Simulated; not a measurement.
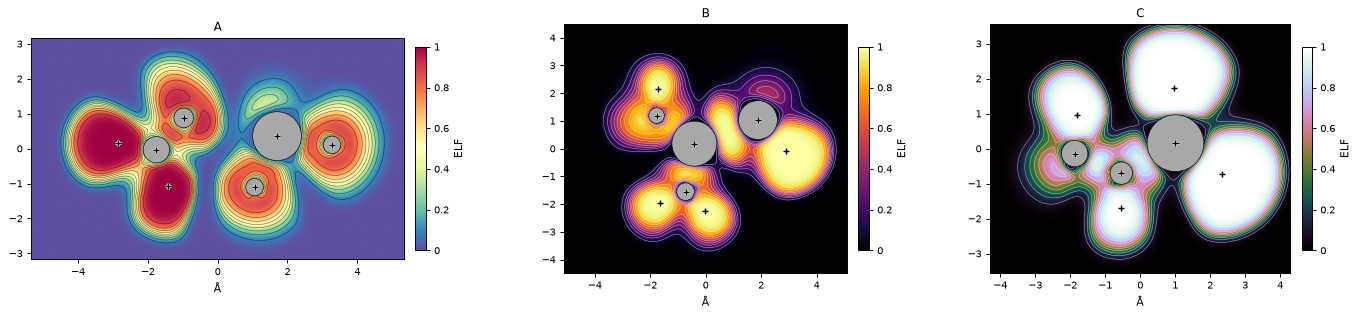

The electron localisation function of 3 systems, each on a plane through atoms (crosses mark nuclei in the plane; grey discs cover the cores).

These are results of RKS PBE0-D4/def2-TZVPP, not measurements.

System 1: AlH6NOSi, the plane of atoms Al1, N3 and H9. The reactant side of a reaction path; geometry: PBE0-D4/def2-TZVP.

```xyz
10

Al   -0.5673    0.3408    0.1999
Si    1.5653   -0.8546    0.1162
N    -1.4833    0.6554   -1.2722
H    -1.1933    0.3705   -2.1929
O    -1.2513    0.9129    1.6464
H     1.5345   -2.0920    0.9488
H     1.9232   -1.2627   -1.2723
H     2.6850   -0.0164    0.6348
H    -2.3648    1.1413   -1.3134
H    -0.8478    0.8049    2.5047
```

System 2: CH6AlN···CH4, the plane of atoms H3, Al1 and N6. The product side of a reaction path; geometry: PBE0-D4/def2-TZVP.

```xyz
14

Al   -0.4033   -1.2862    0.5719
C    -0.8699    1.7848    1.3825
H    -1.8540   -1.1602   -0.0518
H    -0.0948   -1.6765    2.0761
H    -0.0432    1.5170    0.7209
N     0.9759   -1.0664   -0.5151
C     0.9628   -0.7179   -1.9190
H    -0.9641    1.0540    2.1884
H    -1.7975    1.8258    0.8133
H    -0.6640    2.7606    1.8221
H     1.9147   -1.1718   -0.1600
H    -0.0690   -0.6243   -2.2671
H     1.4467   -1.4786   -2.5433
H     1.4598    0.2396   -2.1188
```

System 3: F2H2Si···CH2O, the plane of atoms F5, Si1 and F6. The product side of a reaction path; geometry: PBE0-D4/def2-TZVP.

```yaml
atoms:
  - { symbol: Si, position_ang: [-1.1681, 0.0444, 0.9573] }
  - { symbol: O, position_ang: [1.2064, 0.6294, -0.2415] }
  - { symbol: C, position_ang: [1.5533, 0.0028, -1.2045] }
  - { symbol: H, position_ang: [-0.1041, -0.2439, 1.9312] }
  - { symbol: F, position_ang: [-1.1155, -1.0014, -0.2474] }
  - { symbol: F, position_ang: [-2.5487, -0.2569, 1.6981] }
  - { symbol: H, position_ang: [-1.2673, 1.4172, 0.4387] }
  - { symbol: H, position_ang: [2.5119, 0.2177, -1.7112] }
  - { symbol: H, position_ang: [0.9322, -0.8093, -1.6207] }
```

### Which map belongs to which system?

Panel A is system 3, F2H2Si···CH2O: the plane holds Si, O, C, F and H. Si1···O2 (2.72 Å): the ELF is about 0.10 at the midpoint. Panel B is system 1, AlH6NOSi: the plane holds Al, Si, N, H and O. Al–O (1.70 Å): the ELF peaks at about 0.90 in the valence shell of O, 0.6 Å from its nucleus, and is about 0.50 at the midpoint. Panel C is system 2, CH6AlN···CH4: the plane holds Al, H, N and C. C–N (1.45 Å): the ELF peaks at about 0.90 between the atoms: a covalent bond.

Timing: 3 timed runs behind this (PBE0-D4/def2-TZVPP; inputs of 9 to 14 atoms) needed 2.2 to 2.8 s of wall time each, on 4 threads of Arm Neoverse V1 or Arm Neoverse V2. Launch command: `dft run in.yaml --threads 4 --pin off --events-out ev --progress --plain --max-ram 9574MiB`. The hosts were shared, so the times are rough. The program was a development build.
